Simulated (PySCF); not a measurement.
# C2H5BCl2 (SMILES CCB(Cl)Cl): what the fields show

The calculation's input:

```
{"job": {"kind": "nmr", "xc": "PBE0", "basis": "pcSseg-1"}, "charge": 0, "multiplicity": 1}
C     -1.201647     0.212283    -0.287093
C      0.000089    -0.472823     0.369099
B      1.419444     0.149974     0.022248
Cl     1.587175     1.502474    -1.017166
Cl     2.847724    -0.538852     0.697433
H     -1.255058     1.256884     0.008205
H     -1.120003     0.171897    -1.369976
H     -2.125925    -0.278608     0.006921
H     -0.139344    -0.466673     1.454531
H     -0.003574    -1.531902     0.093270
```

Run with:

```sh
OMP_NUM_THREADS=1 python probes_run.py task.json out
```

Geometry: GFN2-xTB.

All numbers below come from PBE0/pcSseg-1, SCF density, gas phase, non-relativistic (PySCF 2.14.0).

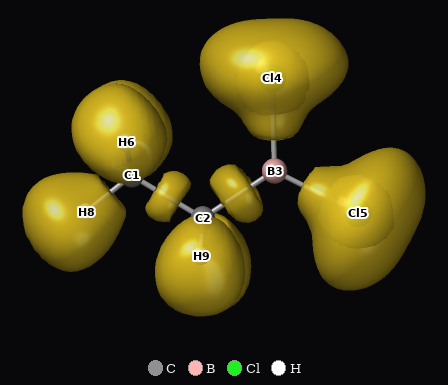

Figure 1. Isosurface of the ELF at 0.75 (yellow), seen across its widest extent. Only the valence region is drawn (cores and ρ < 0.01 e/Å³ removed).

Q: Where are the electrons localised?

A: The ELF exceeds this value in one region between bonded B–C atoms (shared pairs), one region between bonded C–C atoms (shared pairs), five regions around hydrogen nuclei and two regions on Cl in which the atom's valence shell and bonds are merged.


C–C (1.53 Å): the ELF peaks at about 0.95 between the atoms: localised, covalent bonding. C–B (1.59 Å): the ELF peaks at about 1 between the atoms; a shared electron pair.

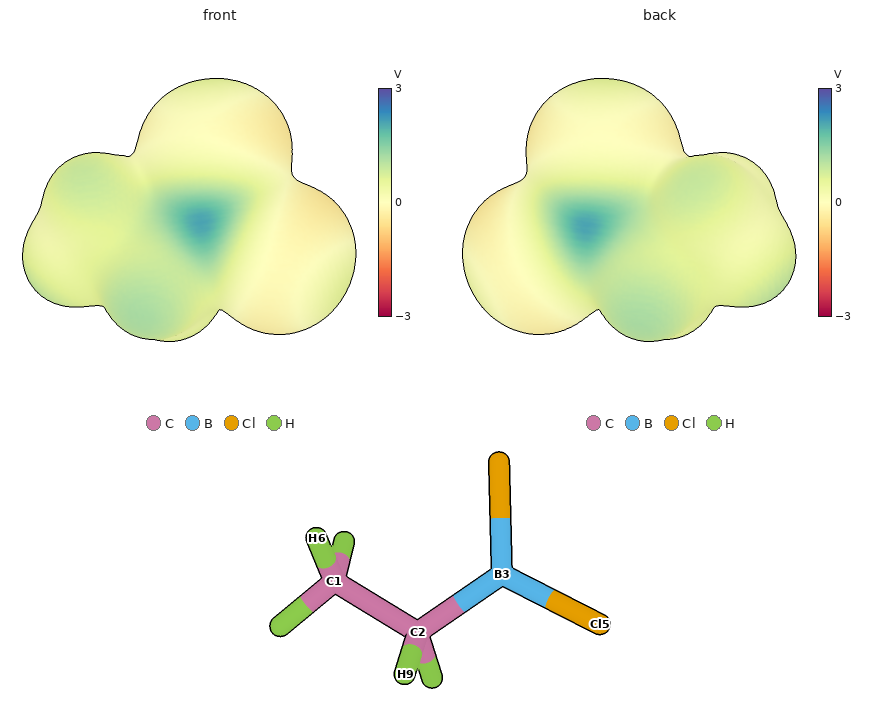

Figure 2. The molecular electrostatic potential painted on the density surface at 0.004 e/bohr³, seen from the front and from behind; red is negative and blue positive. The bare structure is drawn below in the same view.

Q: Where is the surface potential most negative and most positive?

A: The most negative region (about −0.4 V) lies over Cl4 and Cl5, the most positive (about +2.0 V) over B3. Cl4 shows a σ-hole: about +0.6 V at the tip opposite its bond, against about −0.1 V on its flanks. Cl5 shows a σ-hole: about +0.5 V at the tip opposite its bond, against about −0.2 V on its flanks.

Q: How polar is the molecule by this calculation?

A: Its dipole moment is 1.39 D.

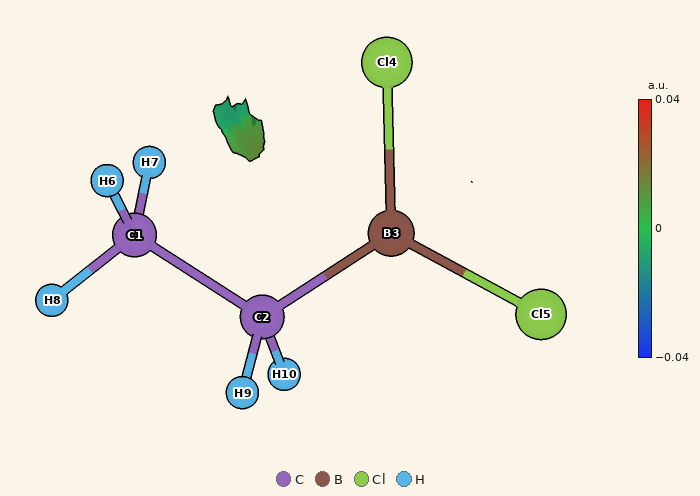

Figure 3. Non-covalent interaction (NCI) plot: the surface where the reduced density gradient is 0.5, for densities under 0.05 a.u., coloured by sign(λ₂)ρ; seen at a tilt.

Q: What holds or crowds the atoms apart from the covalent bonds?

A: Between C1 and H6 on one side and Cl4 and B3 on the other: a weak contact, attractive (blue-green) on one side and crowded (olive to red) on the other.

Timing: the PBE0/pcSseg-1 NMR shielding run behind this (10 atoms in its input) took 32 s (wall time) on one thread (processor not recorded).
